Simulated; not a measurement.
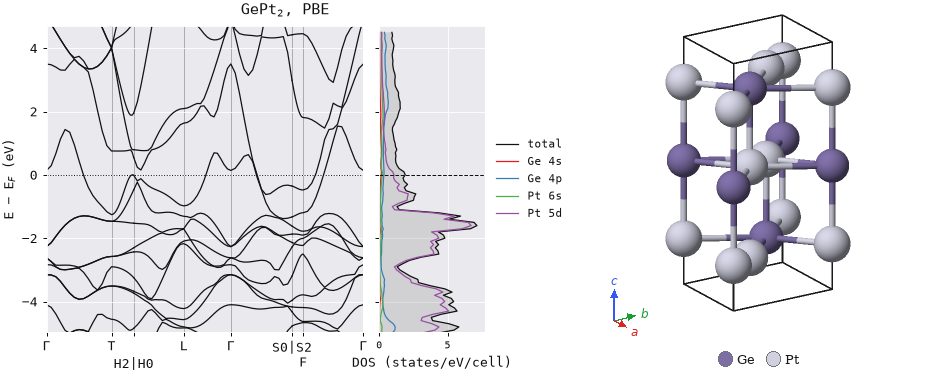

Band structure and density of states, beside the structure. Energies are counted from the Fermi level. The partial curves are projected on Löwdin-orthogonalised atomic shells.

System: GePt$_{2}$, space group R-3m, 3 atoms in the cell.

Method: DFT PBE, scalar-relativistic, plane waves, PAW, no spin polarisation, 12×12×12 k mesh, 420 eV cutoff, Gaussian smearing of 0.1 eV.

Does this material conduct, going by its bands?

A metal: 2 bands cross the Fermi level along this path.

What is the density of states at the Fermi level?

The density of states at the Fermi level is about 1.7 per eV and cell (mean within 0.25 eV), or 0.58 per atom.

The structure is an invented one, so it need not be a known or stable phase. Spin-orbit coupling is left out, which matters for Pt.

Time and hardware: the PBE single point behind this (3 atoms in its input) took 78 s (wall time) on one thread of Intel Xeon at 2.7 GHz, with a peak memory of 0.62 GiB. The host was shared, and the program was a development build.
